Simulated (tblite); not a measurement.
Geometry relaxation, with input and output: C$_{2}$H$_{6}$InS (part 1 of 2)

The run: geometry relaxation of C$_{2}$H$_{6}$InS, multiplicity 2, SMILES C[CH2][In][SH]. Method and program: GFN1-xTB, R-SCC (tblite 0.8.0).

The geometry comes from this level: PBE0-D4/def2-TZVP.

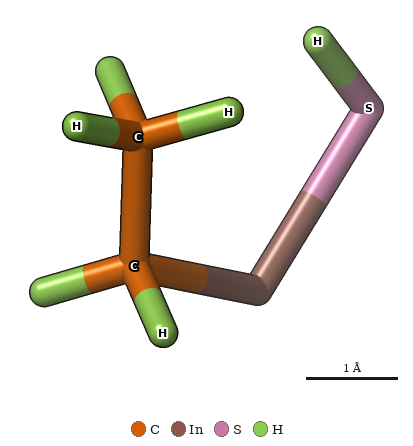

Fig. 1: The structure as given in the input (stick view, seen at a tilt). Sticks mark near contacts.

Input (script.py)
```python
# GFN1-xTB geometry optimisation with ASE
import json
import numpy as np
from ase.io import read
from tblite.ase import TBLite
from ase.units import Hartree
from ase.units import Debye
from ase.optimize import LBFGS

molecule = read("input.xyz")
start = molecule.get_positions()

molecule.calc = TBLite(method="GFN1-xTB", multiplicity=2, verbosity=0)
opt = LBFGS(molecule, trajectory="opt.traj", logfile="-")
done = opt.run(fmax=0.005, steps=400)
print("converged:", done, "after", opt.nsteps, "steps")
print(f"Energy: {molecule.get_potential_energy() / Hartree:.6f} Eh")
print(f"Dipole: {np.linalg.norm(molecule.get_dipole_moment()) / Debye:.4f} D")
print("Charges:", np.round(molecule.get_charges(), 4))
print("Final positions (angstrom):")
for a in molecule:
    print(f"{a.symbol:<2} {a.x:12.6f} {a.y:12.6f} {a.z:12.6f}")
print(f"largest displacement {np.linalg.norm(molecule.positions - start, axis=1).max():.4f} angstrom")
json.dump(dict(energy=molecule.get_potential_energy(), forces=molecule.get_forces().tolist(), dipole=molecule.get_dipole_moment().tolist(), charges=molecule.get_charges().tolist(),
               symbols=molecule.get_chemical_symbols(), start=start.tolist(), final=molecule.positions.tolist(), success=bool(done)), open("results.json", "w"))
```

File input.xyz
```
10

C     -0.396100     0.807400     0.523900
C     -0.577600    -0.683300     0.719900
In     0.580000    -1.861500    -0.782100
S      1.851900    -0.504900    -2.371700
H     -0.969800     1.374800     1.266500
H     -0.736400     1.137300    -0.461100
H      0.648600     1.111700     0.628600
H     -1.615000    -1.003500     0.603000
H     -0.226300    -1.029400     1.694000
H      1.440600     0.651500    -1.821200
```

Run as:
```bash
python script.py
```

Log
```
Step     Time          Energy          fmax
LBFGS:    0 19:23:15     -344.299696        2.586502
LBFGS:    1 19:23:15     -344.454459        2.019934
LBFGS:    2 19:23:15     -344.684590        0.842974
LBFGS:    3 19:23:15     -344.730329        0.521269
LBFGS:    4 19:23:15     -344.750876        0.399536
LBFGS:    5 19:23:15     -344.763128        0.334064
LBFGS:    6 19:23:15     -344.773337        0.230932
LBFGS:    7 19:23:15     -344.777549        0.124246
LBFGS:    8 19:23:15     -344.779092        0.090817
LBFGS:    9 19:23:15     -344.779946        0.115289
LBFGS:   10 19:23:15     -344.780963        0.126127
LBFGS:   11 19:23:15     -344.782092        0.105210
LBFGS:   12 19:23:15     -344.783142        0.092569
LBFGS:   13 19:23:15     -344.783986        0.070209
LBFGS:   14 19:23:15     -344.784684        0.067157
LBFGS:   15 19:23:15     -344.785266        0.065880
LBFGS:   16 19:23:15     -344.785694        0.067821
LBFGS:   17 19:23:15     -344.785973        0.051906
LBFGS:   18 19:23:15     -344.786158        0.032771
LBFGS:   19 19:23:15     -344.786327        0.040030
LBFGS:   20 19:23:15     -344.786548        0.043893
LBFGS:   21 19:23:15     -344.786827        0.049951
LBFGS:   22 19:23:15     -344.787079        0.044771
LBFGS:   23 19:23:15     -344.787237        0.031278
LBFGS:   24 19:23:15     -344.787337        0.030976
LBFGS:   25 19:23:15     -344.787424        0.031441
LBFGS:   26 19:23:15     -344.787526        0.030898
LBFGS:   27 19:23:15     -344.787632        0.028904
LBFGS:   28 19:23:15     -344.787740        0.037486
LBFGS:   29 19:23:15     -344.787877        0.043026
LBFGS:   30 19:23:15     -344.788076        0.041472
LBFGS:   31 19:23:15     -344.788286        0.028902
LBFGS:   32 19:23:15     -344.788407        0.016478
LBFGS:   33 19:23:15     -344.788438        0.007778
LBFGS:   34 19:23:15     -344.788443        0.004201
converged: True after 34 steps
Energy: -12.670742 Eh
Dipole: 3.7064 D
Charges: [-0.0633 -0.1649  0.3415 -0.3271  0.0279  0.0192  0.0192  0.0177  0.0177
  0.1121]
Final positions (angstrom):
C     -0.413217     0.803823     0.545714
C     -0.655073    -0.660564     0.818891
In     0.679032    -2.055072    -0.912211
S      1.956253    -0.403742    -2.502463
H     -0.964657     1.424257     1.261582
H     -0.748340     1.082400    -0.455703
H      0.645059     1.056649     0.639929
H     -1.698504    -0.946758     0.686756
H     -0.286923    -0.972943     1.796126
H      1.486270     0.672049    -1.878820
largest displacement 0.2534 angstrom
```

Trajectory as extended XYZ (Å, eV, eV/Å), 35 frames, from step=0 to step=34
```
10
Properties=species:S:1:pos:R:3:forces:R:3 step=0 energy=-344.29970
C    -0.3961    0.8074    0.5239   -0.1133   0.4303   0.1590
C    -0.5776   -0.6833    0.7199   -0.8894   0.8606   1.1451
In    0.5800   -1.8615   -0.7821    0.4006  -2.4915  -0.5673
S     1.8519   -0.5049   -2.3717    0.6013   1.3364  -0.7357
H    -0.9698    1.3748    1.2665   -0.0002  -0.0185  -0.0007
H    -0.7364    1.1373   -0.4611   -0.0281  -0.0839  -0.0016
H     0.6486    1.1117    0.6286    0.0052  -0.0843   0.0246
H    -1.6150   -1.0035    0.6030   -0.1188   0.1701   0.0397
H    -0.2263   -1.0294    1.6940   -0.0051   0.1678   0.1316
H     1.4406    0.6515   -1.8212    0.1478  -0.2870  -0.1948
10
Properties=species:S:1:pos:R:3:forces:R:3 step=1 energy=-344.45446
C    -0.3977    0.8135    0.5262   -0.0528   0.2566   0.0733
C    -0.5903   -0.6710    0.7363   -0.5012   0.5656   0.6514
In    0.5857   -1.8971   -0.7902    0.3481  -1.9291  -0.4875
S     1.8605   -0.4858   -2.3822    0.5181   0.8153  -0.6415
H    -0.9698    1.3745    1.2665   -0.0683   0.1380   0.0899
H    -0.7368    1.1361   -0.4611   -0.0373  -0.0686   0.0009
H     0.6487    1.1105    0.6290    0.0076  -0.0688   0.0350
H    -1.6167   -1.0011    0.6036   -0.2717   0.1520   0.0506
H    -0.2264   -1.0270    1.6959    0.0184   0.1473   0.2782
H     1.4427    0.6474   -1.8240    0.0393  -0.0083  -0.0503
10
Properties=species:S:1:pos:R:3:forces:R:3 step=2 energy=-344.68459
C    -0.4008    0.8280    0.5304   -0.0464   0.0065   0.0599
C    -0.6187   -0.6395    0.7732    0.0102  -0.2088  -0.0172
In    0.6046   -2.0029   -0.8167    0.3065  -0.6723  -0.4058
S     1.8886   -0.4400   -2.4170    0.2551  -0.1423  -0.3284
H    -0.9732    1.3813    1.2710   -0.0794   0.3467   0.1090
H    -0.7388    1.1324   -0.4611   -0.0546  -0.0197  -0.0062
H     0.6491    1.1067    0.6308    0.0185  -0.0208   0.0510
H    -1.6307   -0.9928    0.6062   -0.2624   0.1835   0.0894
H    -0.2255   -1.0190    1.7103   -0.0209   0.1795   0.2788
H     1.4452    0.6459   -1.8273   -0.1267   0.3478   0.1694
10
Properties=species:S:1:pos:R:3:forces:R:3 step=3 energy=-344.73033
C    -0.4029    0.8335    0.5333   -0.0672  -0.1084   0.0822
C    -0.6292   -0.6321    0.7867    0.1294  -0.3026  -0.1706
In    0.6173   -2.0538   -0.8340    0.2857  -0.2319  -0.3692
S     1.9035   -0.4259   -2.4357    0.0618  -0.1823  -0.0829
H    -0.9758    1.3902    1.2744   -0.0282   0.3278   0.0437
H    -0.7405    1.1306   -0.4612   -0.0476  -0.0126   0.0283
H     0.6496    1.1050    0.6324   -0.0160  -0.0129   0.0527
H    -1.6403   -0.9863    0.6089   -0.1893   0.1767   0.1129
H    -0.2256   -1.0127    1.7203   -0.0613   0.1747   0.2132
H     1.4439    0.6515   -1.8254   -0.0673   0.1714   0.0897
10
Properties=species:S:1:pos:R:3:forces:R:3 step=4 energy=-344.75088
C    -0.4057    0.8349    0.5369   -0.0569  -0.1273   0.0690
C    -0.6340   -0.6322    0.7928    0.1549  -0.2619  -0.2030
In    0.6307   -2.0903   -0.8519    0.2465   0.0250  -0.3134
S     1.9135   -0.4186   -2.4482   -0.0682  -0.1144   0.0843
H    -0.9775    1.4013    1.2769    0.0255   0.2314  -0.0267
H    -0.7424    1.1293   -0.4606   -0.0330  -0.0237   0.0797
H     0.6494    1.1036    0.6344   -0.0701  -0.0228   0.0505
H    -1.6493   -0.9790    0.6128   -0.1013   0.1522   0.1308
H    -0.2271   -1.0054    1.7301   -0.0998   0.1522   0.1321
H     1.4424    0.6565   -1.8234    0.0024  -0.0108  -0.0032
10
Properties=species:S:1:pos:R:3:forces:R:3 step=5 energy=-344.76313
C    -0.4085    0.8335    0.5404   -0.0343  -0.1008   0.0409
C    -0.6341   -0.6372    0.7928    0.1225  -0.1555  -0.1594
In    0.6435   -2.1116   -0.8687    0.1889   0.1399  -0.2374
S     1.9180   -0.4160   -2.4539   -0.1094  -0.0472   0.1383
H    -0.9779    1.4121    1.2777    0.0584   0.1066  -0.0714
H    -0.7442    1.1280   -0.4585   -0.0238  -0.0352   0.1014
H     0.6478    1.1023    0.6365   -0.0938  -0.0339   0.0464
H    -1.6563   -0.9716    0.6177   -0.0243   0.1161   0.1352
H    -0.2301   -0.9981    1.7382   -0.1230   0.1179   0.0578
H     1.4418    0.6588   -1.8225    0.0387  -0.1080  -0.0518
10
Properties=species:S:1:pos:R:3:forces:R:3 step=6 energy=-344.77334
C    -0.4116    0.8296    0.5442    0.0004  -0.0468  -0.0016
C    -0.6307   -0.6459    0.7882    0.0413  -0.0090  -0.0529
In    0.6581   -2.1235   -0.8876    0.1002   0.1673  -0.1237
S     1.9187   -0.4166   -2.4548   -0.0783   0.0170   0.1001
H    -0.9768    1.4235    1.2766    0.0667  -0.0405  -0.0854
H    -0.7462    1.1261   -0.4545   -0.0208  -0.0420   0.0823
H     0.6443    1.1005    0.6394   -0.0762  -0.0410   0.0388
H    -1.6625   -0.9629    0.6249    0.0484   0.0647   0.1205
H    -0.2354   -0.9894    1.7461   -0.1270   0.0679  -0.0170
H     1.4419    0.6588   -1.8227    0.0454  -0.1377  -0.0610
10
Properties=species:S:1:pos:R:3:forces:R:3 step=7 energy=-344.77755
C    -0.4127    0.8263    0.5455    0.0191  -0.0143  -0.0245
C    -0.6270   -0.6514    0.7834   -0.0140   0.0640   0.0192
In    0.6654   -2.1205   -0.8968    0.0350   0.1116  -0.0419
S     1.9163   -0.4189   -2.4519   -0.0057   0.0369   0.0081
H    -0.9750    1.4273    1.2744    0.0429  -0.0982  -0.0566
H    -0.7474    1.1247   -0.4513   -0.0243  -0.0367   0.0326
H     0.6414    1.0992    0.6413   -0.0269  -0.0367   0.0305
H    -1.6636   -0.9583    0.6301    0.0535   0.0306   0.0924
H    -0.2401   -0.9848    1.7485   -0.1018   0.0334  -0.0292
H     1.4426    0.6565   -1.8236    0.0224  -0.0906  -0.0306
10
Properties=species:S:1:pos:R:3:forces:R:3 step=8 energy=-344.77909
C    -0.4124    0.8247    0.5452    0.0227  -0.0024  -0.0290
C    -0.6253   -0.6526    0.7812   -0.0259   0.0618   0.0343
In    0.6672   -2.1137   -0.8990    0.0054   0.0557  -0.0056
S     1.9146   -0.4204   -2.4497    0.0475   0.0299  -0.0599
H    -0.9736    1.4262    1.2726    0.0135  -0.0878  -0.0191
H    -0.7481    1.1238   -0.4498   -0.0257  -0.0273  -0.0087
H     0.6402    1.0982    0.6423    0.0138  -0.0281   0.0223
H    -1.6624   -0.9569    0.6332    0.0181   0.0165   0.0670
H    -0.2434   -0.9832    1.7481   -0.0690   0.0182  -0.0012
H     1.4431    0.6542   -1.8243   -0.0004  -0.0365  -0.0003
10
Properties=species:S:1:pos:R:3:forces:R:3 step=9 energy=-344.77995
C    -0.4118    0.8239    0.5444    0.0200   0.0035  -0.0253
C    -0.6249   -0.6518    0.7808   -0.0210   0.0271   0.0275
In    0.6679   -2.1091   -0.8997   -0.0048   0.0281   0.0069
S     1.9147   -0.4206   -2.4498    0.0703   0.0196  -0.0892
H    -0.9728    1.4237    1.2714   -0.0079  -0.0585   0.0088
H    -0.7489    1.1228   -0.4494   -0.0217  -0.0188  -0.0324
H     0.6399    1.0973    0.6432    0.0362  -0.0199   0.0130
H    -1.6614   -0.9561    0.6358   -0.0185   0.0121   0.0466
H    -0.2461   -0.9824    1.7478   -0.0407   0.0126   0.0293
H     1.4433    0.6524   -1.8247   -0.0118  -0.0057   0.0149
10
Properties=species:S:1:pos:R:3:forces:R:3 step=10 energy=-344.78096
C    -0.4108    0.8232    0.5431    0.0120   0.0061  -0.0152
C    -0.6254   -0.6502    0.7814   -0.0116  -0.0276   0.0143
In    0.6693   -2.1052   -0.9014   -0.0110   0.0162   0.0145
S     1.9168   -0.4196   -2.4525    0.0777   0.0106  -0.0988
H    -0.9720    1.4201    1.2703   -0.0276  -0.0178   0.0347
H    -0.7503    1.1213   -0.4495   -0.0092  -0.0081  -0.0496
H     0.6403    1.0956    0.6445    0.0502  -0.0092  -0.0031
H    -1.6612   -0.9545    0.6400   -0.0580   0.0091   0.0205
H    -0.2502   -0.9807    1.7486   -0.0062   0.0082   0.0614
H     1.4434    0.6501   -1.8248   -0.0164   0.0125   0.0212
10
Properties=species:S:1:pos:R:3:forces:R:3 step=11 energy=-344.78209
C    -0.4096    0.8226    0.5416   -0.0005   0.0005   0.0006
C    -0.6265   -0.6488    0.7828   -0.0043  -0.0772   0.0038
In    0.6719   -2.1026   -0.9046   -0.0132   0.0237   0.0175
S     1.9213   -0.4173   -2.4581    0.0648   0.0084  -0.0824
H    -0.9715    1.4161    1.2697   -0.0369   0.0203   0.0474
H    -0.7524    1.1190   -0.4504    0.0130   0.0013  -0.0501
H     0.6416    1.0933    0.6462    0.0459   0.0007  -0.0246
H    -1.6625   -0.9517    0.6460   -0.0838   0.0067  -0.0063
H    -0.2556   -0.9779    1.7513    0.0260   0.0048   0.0800
H     1.4433    0.6475   -1.8247   -0.0109   0.0107   0.0141
10
Properties=species:S:1:pos:R:3:forces:R:3 step=12 energy=-344.78314
C    -0.4086    0.8219    0.5402   -0.0140  -0.0135   0.0174
C    -0.6280   -0.6488    0.7847   -0.0054  -0.0923   0.0049
In    0.6750   -2.1007   -0.9085   -0.0109   0.0426   0.0150
S     1.9272   -0.4143   -2.4656    0.0373   0.0125  -0.0473
H    -0.9716    1.4127    1.2697   -0.0292   0.0397   0.0381
H    -0.7542    1.1166   -0.4519    0.0383   0.0047  -0.0290
H     0.6434    1.0909    0.6476    0.0194   0.0051  -0.0441
H    -1.6656   -0.9484    0.6522   -0.0805   0.0050  -0.0243
H    -0.2609   -0.9745    1.7559    0.0426   0.0028   0.0725
H     1.4431    0.6447   -1.8245    0.0024  -0.0067  -0.0032
10
Properties=species:S:1:pos:R:3:forces:R:3 step=13 energy=-344.78399
C    -0.4080    0.8210    0.5395   -0.0225  -0.0278   0.0280
C    -0.6294   -0.6503    0.7864   -0.0145  -0.0666   0.0169
In    0.6773   -2.0982   -0.9114   -0.0055   0.0560   0.0084
S     1.9327   -0.4116   -2.4725    0.0110   0.0163  -0.0137
H    -0.9721    1.4106    1.2704   -0.0098   0.0376   0.0133
H    -0.7549    1.1147   -0.4536    0.0554   0.0005   0.0036
H     0.6452    1.0889    0.6478   -0.0163   0.0019  -0.0532
H    -1.6695   -0.9456    0.6568   -0.0520   0.0031  -0.0277
H    -0.2644   -0.9717    1.7608    0.0392   0.0015   0.0440
H     1.4430    0.6422   -1.8245    0.0150  -0.0224  -0.0196
10
Properties=species:S:1:pos:R:3:forces:R:3 step=14 energy=-344.78468
C    -0.4079    0.8197    0.5394   -0.0242  -0.0340   0.0301
C    -0.6306   -0.6529    0.7879   -0.0253  -0.0188   0.0317
In    0.6784   -2.0938   -0.9128    0.0011   0.0545  -0.0001
S     1.9369   -0.4096   -2.4779   -0.0045   0.0144   0.0060
H    -0.9727    1.4094    1.2711    0.0108   0.0251  -0.0131
H    -0.7542    1.1133   -0.4549    0.0582  -0.0084   0.0323
H     0.6463    1.0875    0.6468   -0.0452  -0.0065  -0.0492
H    -1.6733   -0.9437    0.6596   -0.0150  -0.0002  -0.0198
H    -0.2662   -0.9698    1.7652    0.0226  -0.0009   0.0099
H     1.4432    0.6399   -1.8248    0.0214  -0.0251  -0.0278
10
Properties=species:S:1:pos:R:3:forces:R:3 step=15 energy=-344.78527
C    -0.4083    0.8180    0.5397   -0.0198  -0.0279   0.0246
C    -0.6318   -0.6555    0.7895   -0.0315   0.0270   0.0406
In    0.6786   -2.0877   -0.9128    0.0070   0.0381  -0.0080
S     1.9399   -0.4082   -2.4817   -0.0072   0.0066   0.0093
H    -0.9731    1.4086    1.2716    0.0235   0.0143  -0.0295
H    -0.7523    1.1122   -0.4555    0.0450  -0.0179   0.0445
H     0.6464    1.0864    0.6448   -0.0542  -0.0161  -0.0337
H    -1.6764   -0.9426    0.6611    0.0141  -0.0056  -0.0062
H    -0.2669   -0.9688    1.7686    0.0025  -0.0054  -0.0152
H     1.4438    0.6377   -1.8256    0.0206  -0.0130  -0.0265
10
Properties=species:S:1:pos:R:3:forces:R:3 step=16 energy=-344.78569
C    -0.4088    0.8161    0.5404   -0.0122  -0.0122   0.0153
C    -0.6332   -0.6572    0.7912   -0.0292   0.0478   0.0382
In    0.6784   -2.0815   -0.9124    0.0097   0.0164  -0.0118
S     1.9419   -0.4075   -2.4842   -0.0014  -0.0028   0.0017
H    -0.9730    1.4083    1.2714    0.0230   0.0138  -0.0288
H    -0.7500    1.1111   -0.4552    0.0213  -0.0232   0.0344
H     0.6456    1.0854    0.6426   -0.0390  -0.0221  -0.0131
H    -1.6784   -0.9422    0.6618    0.0234  -0.0121   0.0053
H    -0.2671   -0.9684    1.7708   -0.0110  -0.0115  -0.0216
H     1.4445    0.6360   -1.8265    0.0155   0.0058  -0.0196
10
Properties=species:S:1:pos:R:3:forces:R:3 step=17 energy=-344.78597
C    -0.4094    0.8147    0.5412   -0.0052   0.0045   0.0068
C    -0.6346   -0.6574    0.7930   -0.0202   0.0398   0.0266
In    0.6787   -2.0774   -0.9126    0.0082   0.0020  -0.0103
S     1.9433   -0.4070   -2.4859    0.0046  -0.0083  -0.0060
H    -0.9725    1.4084    1.2709    0.0131   0.0225  -0.0160
H    -0.7482    1.1099   -0.4545   -0.0021  -0.0226   0.0113
H     0.6444    1.0842    0.6409   -0.0110  -0.0225   0.0041
H    -1.6795   -0.9420    0.6625    0.0153  -0.0176   0.0104
H    -0.2675   -0.9682    1.7719   -0.0142  -0.0171  -0.0126
H     1.4453    0.6350   -1.8276    0.0115   0.0194  -0.0142
10
Properties=species:S:1:pos:R:3:forces:R:3 step=18 energy=-344.78616
C    -0.4100    0.8139    0.5418   -0.0006   0.0153   0.0011
C    -0.6361   -0.6568    0.7948   -0.0096   0.0175   0.0126
In    0.6794   -2.0755   -0.9135    0.0043  -0.0014  -0.0054
S     1.9446   -0.4065   -2.4875    0.0061  -0.0086  -0.0080
H    -0.9720    1.4092    1.2702    0.0024   0.0326  -0.0022
H    -0.7471    1.1085   -0.4537   -0.0178  -0.0186  -0.0104
H     0.6434    1.0829    0.6401    0.0138  -0.0192   0.0144
H    -1.6801   -0.9420    0.6634    0.0015  -0.0207   0.0104
H    -0.2683   -0.9682    1.7728   -0.0110  -0.0205   0.0006
H     1.4461    0.6347   -1.8285    0.0108   0.0236  -0.0132
```

Run time: the tblite run behind this (10 atoms in its input) needed 0.87 s of wall time on one thread of Arm Neoverse V1. The host was shared with other jobs.
